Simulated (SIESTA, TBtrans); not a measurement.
# Transport through 2 layers of Ni in Cu(100), on the host's in-plane sites (relaxed at zero bias, lead layers held), part 2 of 3

Which level of theory is enough for the transmission of 2 layers of Ni in Cu(100), on the host's in-plane sites (relaxed at zero bias, lead layers held)? The current runs along the third cell vector; the first and last atoms are layers of the leads.

SIESTA 5.4.2 and TBtrans 5.4.2; PBE, numerical atomic orbitals (DZP), PseudoDojo norm-conserving files converted to PSML; other levels are named step by step (the session's first sound run).

So far. Step 2 (Relaxation with the leads held): The path lists 3 of the run's 4 geometries; the energy of the last one is missing from the table. From the first geometry to the last the energy changes by -0.00865 eV. Step 3 (One principal layer of the lead): SIESTA lists orbital radii in bohr. The longest on the lead's atoms, 6.29 bohr, is 3.33 Å, so two such orbitals overlap up to 6.66 Å; the nearest atoms of layers two apart are 9.28 Å apart.

In doubt: a PseudoDojo file used here is known to give poor structures and forces, which bears on pressures, cells, forces and phonons.

**4. Self-consistent junction, 0 V, case PBE, DZP, periodic**

This step: PBE, numerical atomic orbitals (DZP), PseudoDojo norm-conserving files converted to PSML; periodic run of the junction (SIESTA 5.4.2).

System of this step: 2 layers of Ni in Cu(100), on the host's in-plane sites as built, then relaxed. The cell holds 14 atoms: 12 Cu and 2 Ni. Cell: a = 2.574 Å, b = 2.574 Å, c = 25.132 Å, α = 90.0°, β = 90.0°, γ = 90.0°. Regions: left electrode layer, 4 atoms (4 Cu); scattering region, 6 atoms (4 Cu and 2 Ni); right electrode layer, 4 atoms (4 Cu). The structure's axis is c.

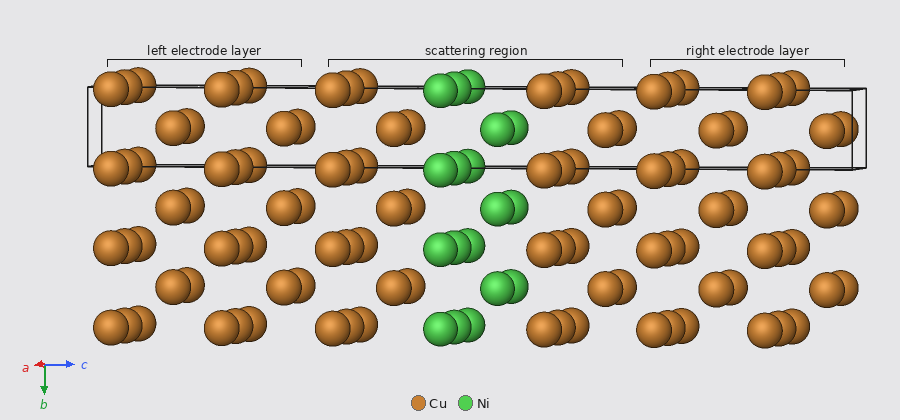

The cell of this step (copper orange, nickel green). 2×3×1 cells are drawn. Some periodic images of atoms are drawn too.

The junction runs as a periodic cell, and its Hamiltonian is saved for the transmission.

DEV.fdf

```
SystemLabel DEV
NumberOfAtoms 14
NumberOfSpecies 2
%block ChemicalSpeciesLabel
  1 29 Cu
  2 28 Ni
%endblock ChemicalSpeciesLabel
LatticeConstant 1.0 Ang
%block LatticeVectors
  2.573869 0.000000 0.000000
  0.000000 2.573869 0.000000
  0.000000 0.000000 25.131738
%endblock LatticeVectors
AtomicCoordinatesFormat Ang
%block AtomicCoordinatesAndAtomicSpecies
  0.000000 0.000000 0.910000 1
  1.286934 1.286934 2.730000 1
  0.000000 0.000000 4.550000 1
  1.286934 1.286934 6.370000 1
  -0.000000 -0.000000 8.198563 1
  1.286940 1.286940 9.982666 1
  -0.000000 -0.000000 11.741929 2
  1.286934 1.286934 13.390036 2
  0.000000 0.000000 15.149052 1
  1.286934 1.286934 16.933111 1
  0.000000 0.000000 18.761738 1
  1.286934 1.286934 20.581738 1
  0.000000 0.000000 22.401738 1
  1.286934 1.286934 24.221738 1
%endblock AtomicCoordinatesAndAtomicSpecies
%block DM.InitSpin
  7 0.70
  8 0.70
%endblock DM.InitSpin
XC.Functional GGA
XC.Authors PBE
PAO.BasisSize DZP
PAO.EnergyShift 0.01 Ry
PAO.SplitNorm 0.15
Mesh.Cutoff 300 Ry
ElectronicTemperature 300 K
Spin polarized
MaxSCFIterations 200
SCF.MustConverge true
SCF.DM.Tolerance 0.0001
SCF.H.Tolerance 0.001 eV
SCF.Mixer.Method Pulay
SCF.Mixer.Weight 0.05
SCF.Mixer.History 10
WriteMullikenPop 1
%block kgrid.MonkhorstPack
  10 0 0 0.0
  0 10 0 0.0
  0 0 2 0.0
%endblock kgrid.MonkhorstPack
%block TS.Elecs
  Left
  Right
%endblock TS.Elecs
%block TS.Elec.Left
  HS ELEC.TSHS
  DM-init bulk
  chemical-potential Left
  semi-inf-direction -A3
  electrode-position 1
  bulk true
  Eta 0.0001 eV
  Out-of-core true
  tbt.Out-of-core false
%endblock TS.Elec.Left
%block TS.Elec.Right
  HS ELEC.TSHS
  DM-init bulk
  chemical-potential Right
  semi-inf-direction +A3
  electrode-position end -1
  bulk true
  Eta 0.0001 eV
  Out-of-core true
  tbt.Out-of-core false
%endblock TS.Elec.Right
%block TS.ChemPots
  Left
  Right
%endblock TS.ChemPots
%block TS.ChemPot.Left
  mu V/2
  contour.eq
    begin
      C-Left
      T-Left
    end
%endblock TS.ChemPot.Left
%block TS.Contour.C-Left
  part circle
  from -130.0 eV + V/2 to -10 kT + V/2
  points 40
  method g-legendre
%endblock TS.Contour.C-Left
%block TS.Contour.T-Left
  part tail
  from prev to inf
  points 10
  method g-fermi
%endblock TS.Contour.T-Left
%block TS.ChemPot.Right
  mu -V/2
  contour.eq
    begin
      C-Right
      T-Right
    end
%endblock TS.ChemPot.Right
%block TS.Contour.C-Right
  part circle
  from -130.0 eV - V/2 to -10 kT - V/2
  points 40
  method g-legendre
%endblock TS.Contour.C-Right
%block TS.Contour.T-Right
  part tail
  from prev to inf
  points 10
  method g-fermi
%endblock TS.Contour.T-Right
TS.Elecs.Neglect.Principal true
TS.Contours.Eq.Pole 2.5 eV
%block TS.Contours.nEq
  neq
%endblock TS.Contours.nEq
%block TS.Contour.nEq.neq
  part line
  from -|V|/2 - 5 kT to |V|/2 + 5 kT
  delta 0.02 eV
  method mid-rule
%endblock TS.Contour.nEq.neq
Diag.ParallelOverK true
SaveElectrostaticPotential true
DM.UseSaveDM true
SolutionMethod diagon
TS.HS.Save true
```

Started as:

```console
> OMP_NUM_THREADS=1 mpirun -n 4 siesta DEV.fdf > periodic.scf0.out
```

Output:

```text
[set-up: chosen lines alone; mixer, timer, moment and ruler lines and repeats of a warning are left out throughout]
                           *  WELCOME TO SIESTA  *
reinit: Reading from file DEV.fdf
reinit: System Label: DEV
Semicore shell(s) with  8 electrons included in the valence for Cu
Semicore shell(s) with  8 electrons included in the valence for Ni
# WARNING: This information might be incomplete!
siesta: System type = bulk
initatomlists: Number of atoms, orbitals, and projectors:     14   266   252
redata: Spin configuration                          = collinear
redata: Mesh Cutoff                                 =   300.0000 Ry
redata: Max. number of SCF Iter                     =      200
Total number of electrons:   264.000000
siesta: k-grid: Number of k-points = 116
Attempting to read DM from file... Failed...
InitMesh: MESH = 30 x 30 x 270 = 243000
InitMesh: Mesh cutoff (required, used) =   300.000   318.995 Ry
[...]
iscf     Eharris(eV)        E_KS(eV)     FreeEng(eV)     dDmax    Ef(eV) dHmax(eV)
   scf:    1   -68868.352371   -70320.254743   -70320.296558  1.045078  3.374573211.556224
   scf:    2   -16469.645650   -54450.032706   -54450.067477  2.428262  6.694746**********
   scf:    3   -68369.565413   -70800.364896   -70800.386961  2.635330  2.124481105.670260
   scf:    4   -70795.232170   -70918.932469   -70918.954877  0.228056  1.674169 51.643920
   scf:    5   -70877.393470   -70915.996640   -70916.019295  0.193000  1.018704 92.539284
   scf:    6   -69450.337754   -70586.211737   -70586.227816  0.254455  0.182712198.742958
   scf:    7   -71171.377239   -70966.111324   -70966.126471  0.217610 -1.311759 80.748074
   scf:    8   -71013.716184   -70991.862342   -70991.878910  0.020231 -1.330461 61.383404
   scf:    9   -71011.148477   -71027.513340   -71027.527468  0.121943 -1.194274 12.087250
   scf:   10   -71029.163232   -71028.748942   -71028.767208  0.015019 -1.332143  2.997017
   scf:   11   -70986.639646   -71015.458139   -71015.477306  0.078218 -1.445836 37.247090
   scf:   12   -71026.313804   -71028.807881   -71028.825372  0.078001 -1.309914  3.515516
   scf:   13   -71023.856320   -71026.928002   -71026.940815  0.024197 -1.248949 14.607798
   scf:   14   -71018.089947   -71023.038110   -71023.050662  0.022003 -1.200361 24.945888
   scf:   15   -71030.900782   -71028.213442   -71028.228434  0.030958 -1.310210  8.714064
   scf:   16   -71027.779007   -71028.004130   -71028.018435  0.012135 -1.327693  9.909616
   scf:   17   -71028.926638   -71028.518772   -71028.534452  0.005886 -1.366034  6.581558
   scf:   18   -71027.075945   -71028.562955   -71028.584183  0.025393 -1.435380  6.086102
   scf:   19   -71028.663943   -71028.614758   -71028.635751  0.001211 -1.434706  5.658063
   scf:   20   -71029.016108   -71028.860137   -71028.879941  0.006911 -1.427099  2.621430
   scf:   21   -71028.882544   -71028.871604   -71028.891292  0.000534 -1.425586  2.389923
   scf:   22   -71028.838115   -71028.855404   -71028.875274  0.001892 -1.420397  2.694114
   scf:   23   -71028.849391   -71028.852748   -71028.872521  0.000666 -1.419487  2.742208
   scf:   24   -71028.944871   -71028.926960   -71028.945597  0.005922 -1.419776  0.356718
   scf:   25   -71028.928786   -71028.928279   -71028.946753  0.000724 -1.418924  0.068629
   scf:   26   -71028.928380   -71028.928341   -71028.946790  0.000099 -1.418741  0.019946
   scf:   27   -71028.928434   -71028.928393   -71028.946798  0.000292 -1.418833  0.024767
   scf:   28   -71028.928430   -71028.928413   -71028.946809  0.000272 -1.419104  0.005078
   scf:   29   -71028.928452   -71028.928433   -71028.946813  0.000227 -1.419330  0.007330
   scf:   30   -71028.928479   -71028.928456   -71028.946817  0.000328 -1.419396  0.011836
   scf:   31   -71028.928500   -71028.928479   -71028.946820  0.000197 -1.419103  0.005476
   scf:   32   -71028.928527   -71028.928503   -71028.946823  0.000373 -1.418840  0.002808
   scf:   33   -71028.928525   -71028.928514   -71028.946823  0.000110 -1.418703  0.008116
   scf:   34   -71028.928533   -71028.928524   -71028.946825  0.000177 -1.418653  0.002424
   scf:   35   -71028.928531   -71028.928528   -71028.946825  0.000052 -1.418679  0.002067
   scf:   36   -71028.928530   -71028.928529   -71028.946825  0.000020 -1.418686  0.001794
   scf:   37   -71028.928538   -71028.928533   -71028.946825  0.000061 -1.418708  0.001616
   scf:   38   -71028.928546   -71028.928540   -71028.946825  0.000088 -1.418690  0.001239
   scf:   39   -71028.928545   -71028.928542   -71028.946825  0.000035 -1.418672  0.001148
   scf:   40   -71028.928548   -71028.928545   -71028.946825  0.000039 -1.418663  0.000876
SCF Convergence by DM+H criterion
max |DM_out - DM_in|         :     0.0000389252
max |H_out - H_in|      (eV) :     0.0008763103
SCF cycle converged after 40 iterations
[...]
siesta: E_KS(eV) =           -71028.9285
[...]
Max    0.180922    constrained
[...]
siesta: Final energy (eV):
siesta:  Band Struct. =   -9724.664277
siesta:       Kinetic =   32694.963748
siesta:       Hartree =   21194.495406
siesta:         Edftu =       0.000000
siesta:       Eso     =       0.000000
siesta:    Ext. field =       0.000000
siesta:         Exch. =   -8334.241632
siesta:         Corr. =    -443.427064
siesta:     Bulk bias =       0.000000
siesta:   Exch.-corr. =   -8777.668695
siesta:  Ion-electron =  -75729.570959
siesta:       Ion-ion =  -40411.148045
siesta:       Ekinion =       0.000000
siesta: D3 dispersion =       0.000000
siesta:         Total =  -71028.928545
siesta:         Fermi =      -1.418663
siesta: Atomic forces (eV/Ang):
siesta:      1   -0.000001   -0.000001   -0.003691
siesta:      2    0.000002    0.000002   -0.005388
siesta:      3   -0.000001   -0.000001   -0.000722
siesta:      4    0.000002    0.000002    0.036203
siesta:      5    0.000007    0.000007   -0.083707
siesta:      6   -0.000023   -0.000023   -0.052348
siesta:      7    0.000010    0.000010    0.179460
siesta:      8    0.000002    0.000002   -0.180922
siesta:      9   -0.000001   -0.000001    0.053117
siesta:     10    0.000002    0.000002    0.083907
siesta:     11   -0.000001   -0.000001   -0.036327
siesta:     12    0.000001    0.000001    0.000733
siesta:     13   -0.000001   -0.000001    0.005387
siesta:     14    0.000001    0.000001    0.003687
siesta: ----------------------------------------
siesta:    Tot   -0.000001   -0.000001   -0.000610
[...]
WARNING: BASIS_ENTHALPY and BASIS_HARRIS_ENTHALPY files are deprecated. They will be removed in future releases.
[...]
Mulliken Atomic Populations:
Atom #   charge [q] valence [e]      Sz [e]  Species
     1     0.000143   18.999857    0.005951  Cu
     2    -0.000334   19.000334    0.005181  Cu
     3    -0.000007   19.000007    0.005327  Cu
     4     0.001884   18.998116    0.003051  Cu
     5     0.010187   18.989813    0.001114  Cu
     6    -0.152418   19.152418   -0.020521  Cu
     7     0.140566   17.859434    0.548158  Ni
     8     0.140536   17.859464    0.548092  Ni
     9    -0.152456   19.152456   -0.020513  Cu
    10     0.010207   18.989793    0.001112  Cu
    11     0.001897   18.998103    0.003050  Cu
    12    -0.000015   19.000015    0.005327  Cu
    13    -0.000333   19.000333    0.005182  Cu
    14     0.000143   18.999857    0.005951  Cu
-------------------------------------------
 Total     0.000000                1.096461
[...]
Job completed
Job completed
```

The job ended after 3.8 min (4 MPI ranks of Arm Neoverse V1, shared host; peak memory 0.89 GiB).

Numbers from this step:

| Quantity | Value |
| --- | --- |
| free energy | -71028.9468 eV |
| Fermi energy | -1.419 eV |
| orbitals | 266 |

Mulliken moment by atom:

```
atom  Mulliken moment (μB)
 Cu1                 0.006
 Cu2                 0.005
 Cu3                 0.006
 Cu4                 0.003
 Cu5                 0.001
 Cu6                -0.020
 Ni7                 0.548
 Ni8                 0.548
 Cu9                -0.020
Cu10                 0.001
Cu11                 0.003
Cu12                 0.006
Cu13                 0.005
Cu14                 0.006
```

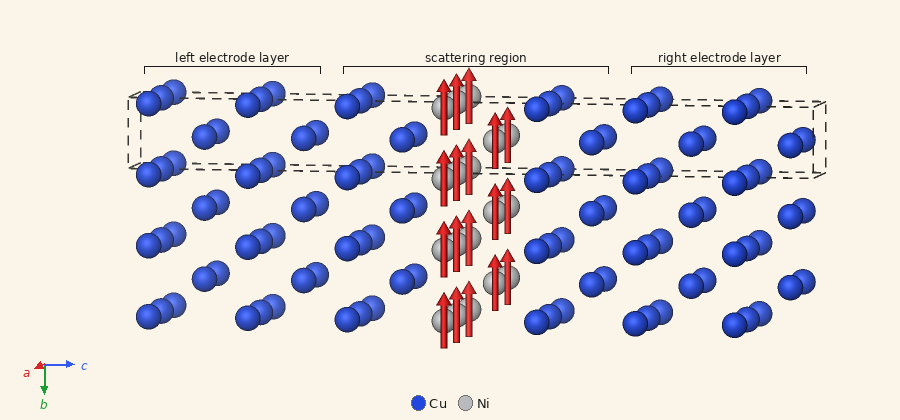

Mulliken moment as arrows, the longest 0.548 μB. Up and down stand for the sign. Arrows give size and sign along the axis of quantisation, drawn up and down the page. 2×3×1 cells are drawn. Some periodic images of atoms are drawn too.

This run is periodic; the leads' self-energies come in only at the next step.

**5. Transmission at zero bias, case PBE, DZP, periodic**

This step: PBE, numerical atomic orbitals (DZP), PseudoDojo norm-conserving files converted to PSML; Hamiltonian of the periodic cell between leads' self-energies (TBtrans 5.4.2).

T(E) comes from the Green function of the saved Hamiltonian with both leads attached, energy by energy.

TBT.fdf

```
TS.Voltage 0 eV
TBT.HS DEV.TSHS
%block TBT.k
  20 0 0 0.0
  0 20 0 0.0
  0 0 1 0.0
%endblock TBT.k
%block TBT.Contour.line
  from -1.02 eV to 1.02 eV
  delta 0.04 eV
  method mid-rule
%endblock TBT.Contour.line
TBT.T.Bulk true
TBT.DOS.Gf true
TBT.T.Eig 0
TBT.Elecs.Eta 0.0001 eV
%include DEV.fdf
```

Started as:

```console
> OMP_NUM_THREADS=1 mpirun -n 4 tbtrans TBT.fdf > periodic.tbt0.out
```

Output:

```text
[set-up: chosen lines alone; mixer, timer, moment and ruler lines and repeats of a warning are left out throughout]
                           *  WELCOME TO TBtrans  *
reinit: Reading from file TBT.fdf
reinit: System Label: DEV
tbt: Number of transport k-points = 202
tbt: Electronic temperature (reference)             =  300.0000 K
tbt: No applied bias
tbt:           >> Electrodes <<
tbt: >> Left
tbt:   Chemical shift                               =    0.000000 eV
tbt:   Electronic temperature                       =  300.000000 K
tbt:   Electrode self-energy imaginary Eta          =  0.1000E-03 eV
tbt: >> Right
tbt:   Chemical shift                               =    0.000000 eV
tbt:   Electronic temperature                       =  300.000000 K
tbt:   Electrode self-energy imaginary Eta          =  0.1000E-03 eV
ts:              >> TBtrans contour <<
 Left principal cell is perfect!
 Right principal cell is perfect!
Region (6): [A]-device
  [ 5 -- 10 ]
  [ 1 -- 4 ]
  [ 5 -- 8 ]
  [ 11 -- 14 ]
  [ 7 -- 10 ]
Region (3): [TRI] device region
tbt: [memory] sum of electrode and sparse: 5.064 MB
tbt: Estimated file size of DEV.TBT_UP.nc: 10.582 MB
[...]
Currents (ensure entire Fermi function window):
Left -> Right, V [V] / I [A]:  0.00000     V /  0.00000     A
Left -> Right, V [V] / P [W]:  0.00000     V /  0.00000     W
[...]
tbt: Estimated file size of DEV.TBT_DN.nc: 10.582 MB
[...]
Currents (ensure entire Fermi function window):
Left -> Right, V [V] / I [A]:  0.00000     V /  0.00000     A
Left -> Right, V [V] / P [W]:  0.00000     V /  0.00000     W
```

It took 4.4 min on 4 MPI ranks; peak memory 0.26 GiB.

This step gave:

- transmission of spin up: 0.7723
- transmission of spin down: 0.4873
- open channels, spin up: 0.8922
- open channels, spin down: 0.8922
- conductance: 0.6486 G₀
- conductance per area: 7.59e14 S/m²

Each spin. The transmission by energy, zero at the Fermi level:

```
energy (eV)     up   down
     -1.000  0.416  0.419
     -0.800  0.564  0.459
     -0.600  0.547  0.423
     -0.400  0.695  0.513
     -0.200  0.752  0.483
      0.000  0.772  0.487
      0.200  0.832  0.657
      0.400  0.872  0.762
      0.600  0.883  0.809
      0.800  0.860  0.821
      1.000  0.895  0.856
```

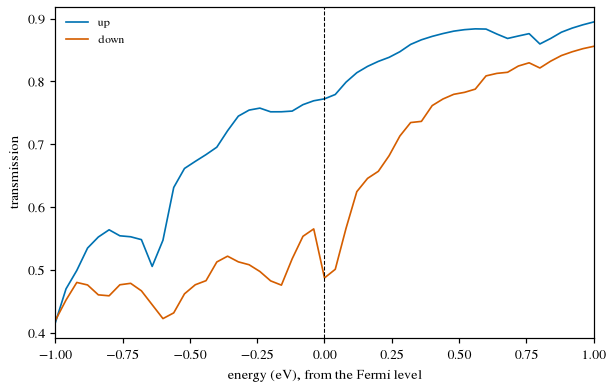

Transmission, plotted against energy.

At the mean Fermi level; k in fractions of b1, b2. Transmission by k, spin up, the first 40 of 202 rows:

```
   k1    k2  weight         t
-0.45     0   0.005    0.9763
 -0.4     0   0.005    0.9999
-0.35     0   0.005    0.9999
 -0.3     0   0.005    0.9999
-0.25     0   0.005    0.9998
 -0.2     0   0.005    0.9945
-0.15     0   0.005    0.9236
 -0.1     0   0.005    0.9768
-0.05     0   0.005    0.9915
    0     0  0.0025    0.9964
  0.5     0  0.0025  1.49e-12
-0.45  0.05   0.005    0.9999
 -0.4  0.05   0.005    0.9994
-0.35  0.05   0.005    0.9998
 -0.3  0.05   0.005         1
-0.25  0.05   0.005    0.9999
 -0.2  0.05   0.005    0.9917
-0.15  0.05   0.005    0.9242
 -0.1  0.05   0.005    0.9727
-0.05  0.05   0.005    0.9863
    0  0.05   0.005    0.9915
 0.05  0.05   0.005    0.9863
  0.1  0.05   0.005    0.9727
 0.15  0.05   0.005    0.9242
  0.2  0.05   0.005    0.9917
 0.25  0.05   0.005    0.9999
  0.3  0.05   0.005         1
 0.35  0.05   0.005    0.9998
  0.4  0.05   0.005    0.9994
 0.45  0.05   0.005    0.9999
  0.5  0.05   0.005  2.22e-12
-0.45   0.1   0.005    0.1206
 -0.4   0.1   0.005    0.9982
-0.35   0.1   0.005    0.9991
 -0.3   0.1   0.005    0.9998
-0.25   0.1   0.005    0.9999
 -0.2   0.1   0.005    0.9909
-0.15   0.1   0.005    0.9198
 -0.1   0.1   0.005    0.9633
-0.05   0.1   0.005    0.9727
```

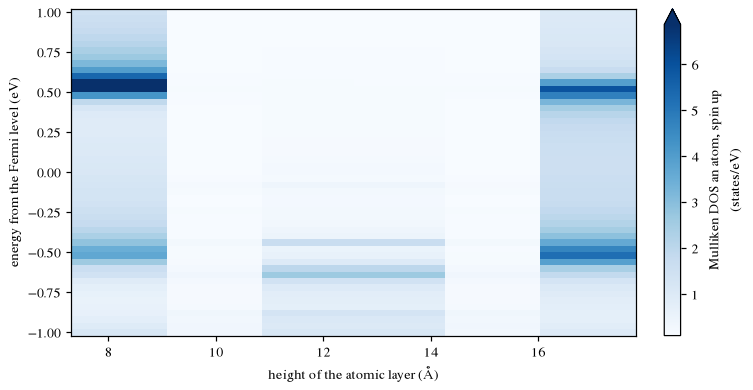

Mulliken DOS an atom, spin up over height of the atomic layer and energy from the Fermi level.

At the mean Fermi level; k in fractions of b1, b2. Transmission by k, spin down, the first 40 of 202 rows:

```
   k1    k2  weight         t
-0.45     0   0.005    0.8355
 -0.4     0   0.005    0.0214
-0.35     0   0.005     0.834
 -0.3     0   0.005    0.9451
-0.25     0   0.005    0.9649
 -0.2     0   0.005    0.9946
-0.15     0   0.005    0.7686
 -0.1     0   0.005    0.7568
-0.05     0   0.005    0.6873
    0     0  0.0025    0.9967
  0.5     0  0.0025  1.45e-12
-0.45  0.05   0.005    0.6291
 -0.4  0.05   0.005    0.9407
-0.35  0.05   0.005    0.9992
 -0.3  0.05   0.005     0.958
-0.25  0.05   0.005    0.9605
 -0.2  0.05   0.005    0.9262
-0.15  0.05   0.005    0.9938
 -0.1  0.05   0.005    0.9912
-0.05  0.05   0.005    0.9075
    0  0.05   0.005    0.6873
 0.05  0.05   0.005    0.9075
  0.1  0.05   0.005    0.9912
 0.15  0.05   0.005    0.9938
  0.2  0.05   0.005    0.9262
 0.25  0.05   0.005    0.9605
  0.3  0.05   0.005     0.958
 0.35  0.05   0.005    0.9992
  0.4  0.05   0.005    0.9407
 0.45  0.05   0.005    0.6291
  0.5  0.05   0.005  6.32e-12
-0.45   0.1   0.005    0.2438
 -0.4   0.1   0.005    0.6496
-0.35   0.1   0.005    0.5883
 -0.3   0.1   0.005    0.2277
-0.25   0.1   0.005    0.3285
 -0.2   0.1   0.005    0.4688
-0.15   0.1   0.005     0.579
 -0.1   0.1   0.005    0.9994
-0.05   0.1   0.005    0.9912
```

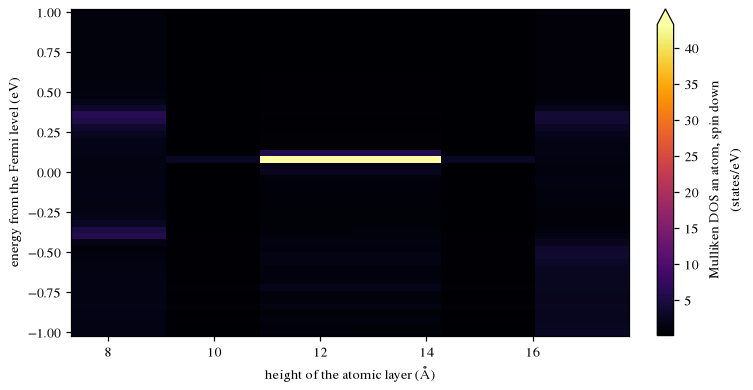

Mulliken DOS an atom, spin down over height of the atomic layer and energy from the Fermi level.

Each spin. Open channels of the lead, up = down against energy, zero at the Fermi level:

```
energy (eV)  open channels of the lead, up = down
     -1.000                                 0.772
     -0.920                                 0.782
     -0.800                                 0.772
     -0.720                                 0.792
     -0.600                                 0.832
     -0.520                                 0.852
     -0.400                                 0.882
     -0.320                                 0.882
     -0.200                                 0.852
     -0.120                                 0.892
      0.000                                 0.892
      0.120                                 0.912
      0.200                                 0.912
      0.320                                 0.952
      0.400                                 0.952
      0.480                                 0.952
      0.600                                 0.972
      0.720                                 0.922
      0.800                                 0.902
      0.880                                 0.932
      1.000                                 0.952
```

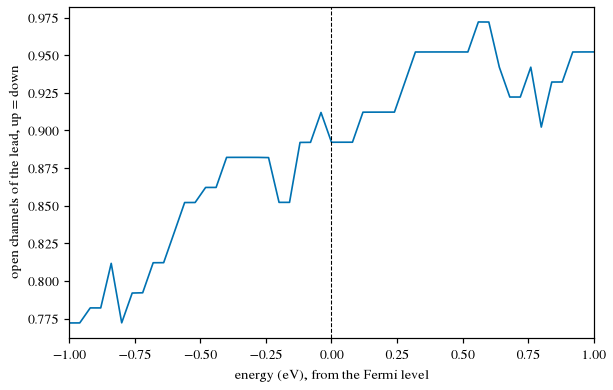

Open channels of the lead, up = down, plotted against energy.

The conductance is 0.649 G0. The layers next to the electrodes carry up to 12 times the density of states of their neighbours, as a mean over the energy window, which a clean join to the bulk electrodes would not give, so these densities of states aren't the junction's own. In two junctions of this kind that were run again with their own Hamiltonian in the electrode layers, the excess vanished and the conductance moved by 4 and 5 % (one of them with a smaller broadening too); single k-points can move more. By hand: With G0 = 2e²/h = 77.48 µS, G = 0.649 × 77.48 µS = 50.3 µS, a resistance of 19.9 kΩ a cell. Per area that is a resistance of 0.00132 Ω µm².

(Part 2 of 3 ends here.)

[Logs are printed without paths, hosts, clocks, repeated set-up lines and the standing remarks that a program may print on its own settings, such as how far it seeks lower states.]

[Hosts, paths, dates, database ids (printed as entryN), source tags and the programs' standing remarks are cut or masked in the printed files.]

[The hand estimate by Mott's formula is printed only where it lies within 25 % of the full integral.]
